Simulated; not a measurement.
# Transmission over the surface Brillouin zone: Σ3(111) grain boundary in fcc Ir with Ni (substitutional)

Electrons pass Σ3(111) grain boundary in fcc Ir with Ni (substitutional) along the stacking direction (PBE). Each point is one wave vector in the plane, which is kept on the way through; each spin is counted by itself, at the Fermi level. The mesh has 26 × 26 points. Spin–orbit coupling is left out. The cell repeats in the plane, so there is one such atom to every 13 Å².

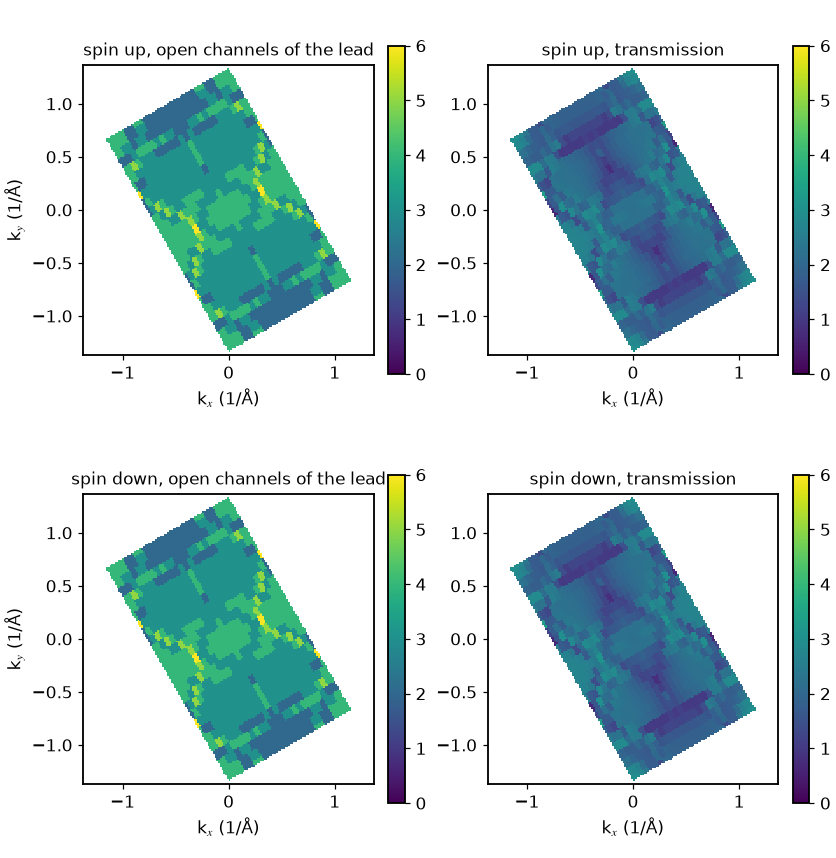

Averaged over the zone for spin up the lead offers 3.17 channels a cell and 2.0 pass, 62 %. Averaged over the zone for spin down the lead offers 3.17 channels a cell and 2.0 pass, 62 %.

Unless a measurement is named, the values are calculated.

Run time: 86 min on 4 threads of Arm Neoverse V1, shared host (SCF and transmission, PBE, spin-polarised, NiIr37, 38 atoms, k-mesh 11×11×1, cutoff 420 eV).
